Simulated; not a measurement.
## Geometry relaxation, with input and output: CH$_{6}$AlNO

- system: CH$_{6}$AlNO, SMILES [CH3][Al]([NH2])[OH]
- method: PBE0/def2-SVP, RKS

The geometry comes from this level: PBE0-D4/def2-TZVP. Figures and captions count atoms from 1; the log counts them from 0 in places.

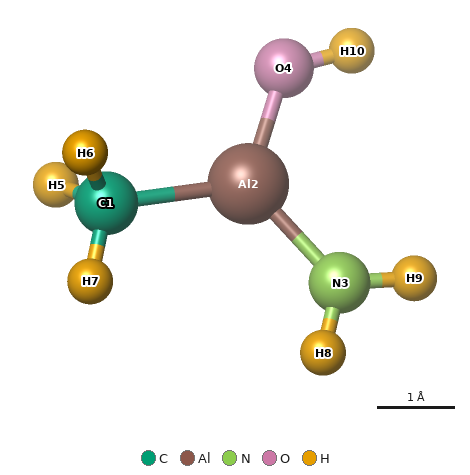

The starting structure (ball-and-stick view, seen at a tilt; atoms are numbered from 1 in the order of the input). Sticks mark near contacts. Bond lengths as drawn: Al–C 1.94 Å, Al–N 1.77 Å, Al–O 1.70 Å, C–H 1.09 Å, H–N 1.01 Å and H–O 0.95 Å.

Results in brief:

```tsv
quantity	value
outcome	converged
total energy	−413.704912 hartree
basis functions	90
largest force	0.005 eV/Å
SCF solution under orbital rotations	stable
dipole moment	2.01 D
hardware	1 thread of Arm Neoverse V2, 128 GiB of memory available, shared host
wall time	26 s
peak memory	0.17 GiB
```

Input file:
```yaml
crystal:
  periodic: [false, false, false]
  atoms:
    - {symbol: C, position_ang: [-1.256300, 1.059400, -0.079900]}
    - {symbol: Al, position_ang: [0.360100, -0.011800, -0.153900]}
    - {symbol: N, position_ang: [0.497500, -1.553400, 0.706800]}
    - {symbol: O, position_ang: [1.665800, 0.571500, -1.074400]}
    - {symbol: H, position_ang: [-1.627800, 1.276900, -1.085300]}
    - {symbol: H, position_ang: [-1.064700, 2.023600, 0.399900]}
    - {symbol: H, position_ang: [-2.058000, 0.565600, 0.474700]}
    - {symbol: H, position_ang: [-0.239800, -1.950800, 1.265800]}
    - {symbol: H, position_ang: [1.301300, -2.159000, 0.719500]}
    - {symbol: H, position_ang: [2.504900, 0.126700, -1.170100]}
basis:
  gaussian:
    orbitals: def2-SVP
magnetization:
  spin_polarized: false
  initial_magnetization: 0
hamiltonian:
  xc: {name: PBE0}
relax: {}
```

Launched with:
```bash
dft run run.yaml --threads 1 --pin off --max-ram 3480MiB --events-out events.jsonl --progress --plain --runs-dir runs
```

Output:
```
The last accepted step is kept in runs//last_step.txt (removed where the run ends without a failure and the disk answers)
Functional definition: PBE0
  name "PBE0"
  parameter a = 0.25
  parameter kappa = 0.804
  parameter beta = 0.06672455060314922
  exchange = (1 - a)*pbe_x(kappa = kappa, mu = beta*pi^2/3) + a*exact_x
  correlation = pbe_c(beta = beta)
954 factors; integrals over basis functions are off by at most 3.5e-4 eV
mean field evaluation 1: about -11243.9726 eV, gradient 8.2e1 eV
mean field evaluation 2: about -11232.4114 eV, gradient 1.1e2 eV
mean field evaluation 4: about -11257.4136 eV, gradient 4.3e0 eV
mean field evaluation 8: about -11257.4742 eV, gradient 3.6e-2 eV
mean field -11257.47415720 eV, -413.7045446870 hartree, gradient 1.7e-5 eV, S^2 0.000000; 0 other end points of the search recorded, 0 dependent functions left out
the calculation of the forces begins
reference -11257.47418603 eV, -413.7045457465 hartree; 20, 20 occupied and 70, 70 virtual orbitals, 954 factors
relax step   1: F+E_penalty+E_count = -11257.47415720 eV  Δ(F+E_penalty+E_count) = +0.000e0 eV  max|allowed force component| = 2.722e-1 eV/Å  Δτ_max = 0.0000 Å  (24 SCF iters, accepted)
these checks for a lower state are left out or cut short: starts, cluster_reference, orbital_swaps, neighbouring_geometries, increment
954 factors; integrals over basis functions are off by at most 3.5e-4 eV
mean field evaluation 16: about -11257.4651 eV, gradient 1.1e-3 eV
mean field -11257.48235368 eV, -413.7048459023 hartree, gradient 5.0e-6 eV, S^2 0.000000; 0 other end points of the search recorded, 0 dependent functions left out
the calculation of the forces begins
reference -11257.48238259 eV, -413.7048469646 hartree; 20, 20 occupied and 70, 70 virtual orbitals, 954 factors
relax step   2: F+E_penalty+E_count = -11257.48235368 eV  Δ(F+E_penalty+E_count) = -8.196e-3 eV  max|allowed force component| = 1.239e-1 eV/Å  Δτ_max = 0.0127 Å  (30 SCF iters, accepted)
these checks for a lower state are left out or cut short: starts, cluster_reference, orbital_swaps, neighbouring_geometries, increment
954 factors; integrals over basis functions are off by at most 3.6e-4 eV
mean field -11257.48360132 eV, -413.7048917522 hartree, gradient 1.5e-5 eV, S^2 0.000000; 0 other end points of the search recorded, 0 dependent functions left out
the calculation of the forces begins
reference -11257.48363026 eV, -413.7048928157 hartree; 20, 20 occupied and 70, 70 virtual orbitals, 954 factors
relax step   3: F+E_penalty+E_count = -11257.48360132 eV  Δ(F+E_penalty+E_count) = -1.248e-3 eV  max|allowed force component| = 3.598e-2 eV/Å  Δτ_max = 0.0113 Å  (23 SCF iters, accepted)
these checks for a lower state are left out or cut short: starts, cluster_reference, orbital_swaps, neighbouring_geometries, increment
954 factors; integrals over basis functions are off by at most 3.5e-4 eV
mean field evaluation 32: about -11257.4838 eV, gradient 1.7e-5 eV
mean field -11257.48375371 eV, -413.7048973522 hartree, gradient 1.7e-5 eV, S^2 0.000000; 0 other end points of the search recorded, 0 dependent functions left out
the calculation of the forces begins
reference -11257.48378265 eV, -413.7048984159 hartree; 20, 20 occupied and 70, 70 virtual orbitals, 954 factors
relax step   4: F+E_penalty+E_count = -11257.48375371 eV  Δ(F+E_penalty+E_count) = -1.524e-4 eV  max|allowed force component| = 3.613e-2 eV/Å  Δτ_max = 0.0056 Å  (22 SCF iters, accepted)
these checks for a lower state are left out or cut short: starts, cluster_reference, orbital_swaps, neighbouring_geometries, increment
954 factors; integrals over basis functions are off by at most 3.5e-4 eV
mean field -11257.48398133 eV, -413.7049057173 hartree, gradient 5.3e-6 eV, S^2 0.000000; 0 other end points of the search recorded, 0 dependent functions left out
the calculation of the forces begins
reference -11257.48401029 eV, -413.7049067813 hartree; 20, 20 occupied and 70, 70 virtual orbitals, 954 factors
relax step   5: F+E_penalty+E_count = -11257.48398133 eV  Δ(F+E_penalty+E_count) = -2.276e-4 eV  max|allowed force component| = 3.407e-2 eV/Å  Δτ_max = 0.0140 Å  (29 SCF iters, accepted)
these checks for a lower state are left out or cut short: starts, cluster_reference, orbital_swaps, neighbouring_geometries, increment
954 factors; integrals over basis functions are off by at most 3.5e-4 eV
mean field -11257.48411050 eV, -413.7049104643 hartree, gradient 2.0e-5 eV, S^2 0.000000; 0 other end points of the search recorded, 0 dependent functions left out
the calculation of the forces begins
reference -11257.48413947 eV, -413.7049115286 hartree; 20, 20 occupied and 70, 70 virtual orbitals, 954 factors
relax step   6: F+E_penalty+E_count = -11257.48411050 eV  Δ(F+E_penalty+E_count) = -1.292e-4 eV  max|allowed force component| = 3.870e-3 eV/Å  Δτ_max = 0.0072 Å  (23 SCF iters, accepted)
```

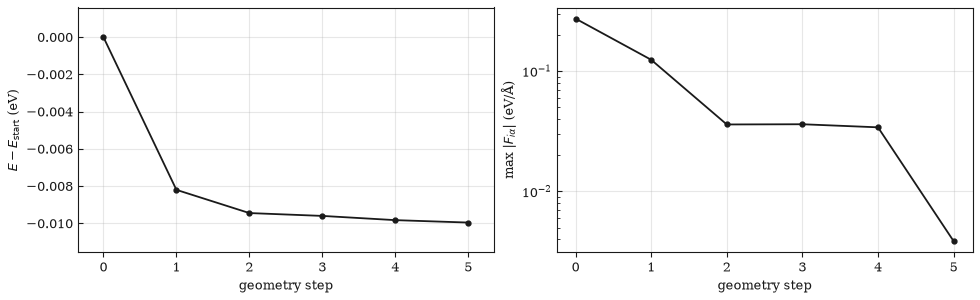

Progress of the relaxation, step by step (the first geometry is step 0 here and step 1 in the log).

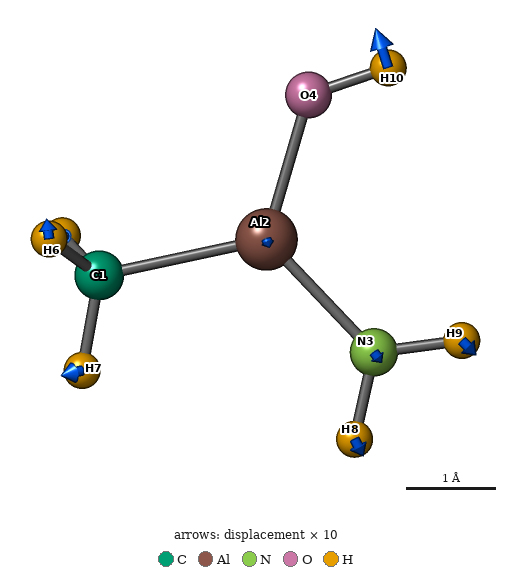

The starting structure with the displacements as blue arrows, magnified 10 times (ball-and-stick view, seen on its broad side). The two geometries are laid on each other by the best rigid fit. The largest move after the best rigid fit is that of H10, 0.048 Å. By element the largest moves are H 0.048 Å, N 0.016 Å, Al 0.011 Å, O 0.008 Å, C 0.003 Å. Distances before and after: C1–H5 1.094 → 1.102 Å, Al2–O4 1.701 → 1.709 Å, N3–H8 1.007 → 1.014 Å, Al2–N3 1.771 → 1.776 Å. Among the angles that change: Al2–O4–H10 124.7° → 127.3°. Over 5 geometry steps the energy falls by 0.010 eV. The largest force component goes from 0.27 to 0.0039 eV/Å. (Atoms are counted from 1 in the order of the input.)

```
954 factors; integrals over basis functions are off by at most 3.5e-4 eV
mean field -11257.48411050 eV, -413.7049104643 hartree, gradient 2.0e-5 eV, S^2 0.000000; 1 other end points of the search recorded, 0 dependent functions left out
the calculation of the forces begins
reference -11257.48413947 eV, -413.7049115286 hartree; 20, 20 occupied and 70, 70 virtual orbitals, 954 factors
Total energy: -11257.48413947 eV, -413.7049115286 hartree
Atom 0 at    -1.258701     1.060217    -0.079113 Å, force     0.003870    -0.001308    -0.000506 eV/Å
Atom 1 at     0.357839    -0.018823    -0.145908 Å, force    -0.002544     0.000129     0.000675 eV/Å
Atom 2 at     0.495425    -1.568174     0.711613 Å, force    -0.003870     0.001847     0.001841 eV/Å
Atom 3 at     1.668301     0.575257    -1.068016 Å, force    -0.000596     0.001404    -0.000485 eV/Å
Atom 4 at    -1.631058     1.265997    -1.096068 Å, force    -0.000883    -0.000527     0.000061 eV/Å
Atom 5 at    -1.053397     2.038679     0.385779 Å, force     0.000315     0.000459    -0.000101 eV/Å
Atom 6 at    -2.073858     0.584595     0.488342 Å, force     0.001281    -0.000869    -0.000054 eV/Å
Atom 7 at    -0.246371    -1.971233     1.273161 Å, force     0.000021    -0.000674    -0.000488 eV/Å
Atom 8 at     1.301771    -2.181771     0.727499 Å, force     0.001347    -0.000996    -0.000459 eV/Å
Atom 9 at     2.523047     0.163956    -1.194188 Å, force     0.001060     0.000535    -0.000484 eV/Å
Dipole moment:     0.107350    -0.365995     0.172572 e Å
```

Trajectory as extended XYZ (Å, eV, eV/Å), 6 frames, from step=1 to step=6:
```
10
Properties=species:S:1:pos:R:3:forces:R:3 step=1 energy=-11257.47416
C    -1.2563    1.0594   -0.0799    0.1965  -0.1524  -0.0027
Al    0.3601   -0.0118   -0.1539   -0.2183   0.0247   0.0877
N     0.4975   -1.5534    0.7068   -0.0017   0.2263  -0.1359
O     1.6658    0.5715   -1.0744    0.0851   0.1143  -0.1057
H    -1.6278    1.2769   -1.0853   -0.0961   0.0513  -0.2722
H    -1.0647    2.0236    0.3999    0.0619   0.2564   0.1319
H    -2.0580    0.5656    0.4747   -0.2291  -0.1221   0.1476
H    -0.2398   -1.9508    1.2658   -0.2201  -0.1453   0.1828
H     1.3013   -2.1590    0.7195    0.2429  -0.2199   0.0251
H     2.5049    0.1267   -1.1701    0.1789  -0.0335  -0.0586
10
Properties=species:S:1:pos:R:3:forces:R:3 step=2 energy=-11257.48235
C    -1.2591    1.0603   -0.0794    0.0536  -0.0440   0.0017
Al    0.3600   -0.0120   -0.1517   -0.1239   0.0031   0.0480
N     0.4986   -1.5574    0.7086    0.0106   0.0426  -0.0294
O     1.6687    0.5737   -1.0757    0.0905   0.0162  -0.0467
H    -1.6292    1.2772   -1.0924   -0.0264   0.0165  -0.0685
H    -1.0622    2.0306    0.4006    0.0116   0.0689   0.0314
H    -2.0696    0.5697    0.4780   -0.0572  -0.0242   0.0346
H    -0.2419   -1.9581    1.2706   -0.0390  -0.0424   0.0422
H     1.3057   -2.1677    0.7214    0.0408  -0.0589   0.0176
H     2.5120    0.1325   -1.1769    0.0394   0.0223  -0.0309
10
Properties=species:S:1:pos:R:3:forces:R:3 step=3 energy=-11257.48360
C    -1.2602    1.0611   -0.0795   -0.0021   0.0019  -0.0016
Al    0.3580   -0.0153   -0.1508   -0.0175   0.0097   0.0086
N     0.4992   -1.5624    0.7106    0.0045   0.0043  -0.0063
O     1.6697    0.5758   -1.0760    0.0149  -0.0360   0.0145
H    -1.6302    1.2774   -1.0953    0.0016  -0.0011   0.0065
H    -1.0597    2.0348    0.3980    0.0001  -0.0074  -0.0047
H    -2.0757    0.5760    0.4801    0.0054   0.0047  -0.0045
H    -0.2418   -1.9657    1.2733    0.0088  -0.0026  -0.0024
H     1.3071   -2.1743    0.7253   -0.0118  -0.0020   0.0059
H     2.5166    0.1413   -1.1824   -0.0039   0.0285  -0.0159
10
Properties=species:S:1:pos:R:3:forces:R:3 step=4 energy=-11257.48375
C    -1.2600    1.0611   -0.0795   -0.0048   0.0049   0.0015
Al    0.3580   -0.0155   -0.1479    0.0024   0.0065  -0.0122
N     0.4990   -1.5641    0.7113    0.0016   0.0017  -0.0008
O     1.6689    0.5766   -1.0748   -0.0044  -0.0361   0.0261
H    -1.6295    1.2754   -1.0961    0.0047  -0.0030   0.0083
H    -1.0584    2.0358    0.3953   -0.0021  -0.0073  -0.0043
H    -2.0764    0.5786    0.4809    0.0074   0.0047  -0.0041
H    -0.2419   -1.9680    1.2738    0.0069   0.0023  -0.0043
H     1.3061   -2.1772    0.7256   -0.0086   0.0037   0.0020
H     2.5171    0.1460   -1.1855   -0.0030   0.0226  -0.0122
10
Properties=species:S:1:pos:R:3:forces:R:3 step=5 energy=-11257.48398
C    -1.2591    1.0607   -0.0792   -0.0060   0.0044   0.0021
Al    0.3567   -0.0187   -0.1465    0.0341   0.0122  -0.0173
N     0.4976   -1.5675    0.7121   -0.0048  -0.0071   0.0054
O     1.6671    0.5775   -1.0714   -0.0210  -0.0301   0.0267
H    -1.6282    1.2698   -1.0968   -0.0016  -0.0009   0.0047
H    -1.0543    2.0378    0.3892    0.0010  -0.0056  -0.0036
H    -2.0763    0.5843    0.4849    0.0040   0.0003  -0.0039
H    -0.2436   -1.9721    1.2736   -0.0005   0.0075  -0.0043
H     1.3038   -2.1815    0.7284    0.0009   0.0084  -0.0059
H     2.5195    0.1585   -1.1912   -0.0062   0.0110  -0.0039
10
Properties=species:S:1:pos:R:3:forces:R:3 step=6 energy=-11257.48411
C    -1.2587    1.0602   -0.0791    0.0039  -0.0013  -0.0005
Al    0.3578   -0.0188   -0.1459   -0.0025   0.0001   0.0007
N     0.4954   -1.5682    0.7116   -0.0039   0.0018   0.0018
O     1.6683    0.5753   -1.0680   -0.0006   0.0014  -0.0005
H    -1.6311    1.2660   -1.0961   -0.0009  -0.0005   0.0001
H    -1.0534    2.0387    0.3858    0.0003   0.0005  -0.0001
H    -2.0739    0.5846    0.4883    0.0013  -0.0009  -0.0001
H    -0.2464   -1.9712    1.2732    0.0000  -0.0007  -0.0005
H     1.3018   -2.1818    0.7275    0.0013  -0.0010  -0.0005
H     2.5230    0.1640   -1.1942    0.0011   0.0005  -0.0005
```
